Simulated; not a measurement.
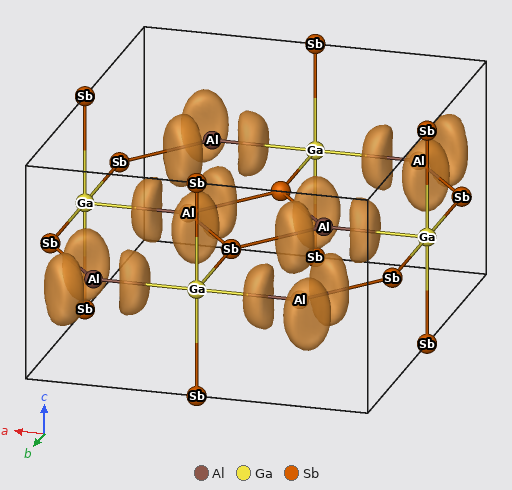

The picture shows: Al₂GaSb₃. Isosurface of the ELF at 0.75 (orange), seen at an oblique angle. Only the valence region is drawn (cores and ρ < 0.01 e/Å³ removed). Sticks mark near contacts.

Space group Cmmm; a structure generated by program, which may or may not match a known phase.

All numbers below come from DFT PBE, scalar-relativistic, plane waves, PAW.

**Where are the electrons localised?**

The surface consists of four regions between bonded Al–Ga atoms and eight regions between bonded Al–Sb atoms, counted in one cell of 12 atoms. Regions shared between cells count once.

Values along some short contacts:
Al–Ga (2.52 Å): the ELF peaks at about 0.90 between the atoms. Al–Sb (2.65 Å): the ELF peaks at about 0.90 between the atoms.

The PBE cell relaxation behind this (6 atoms in its input) needed 3 min (wall time) on one thread of Arm Neoverse V2, with a peak memory of 0.72 GiB. The host was shared, and the program was a development build.
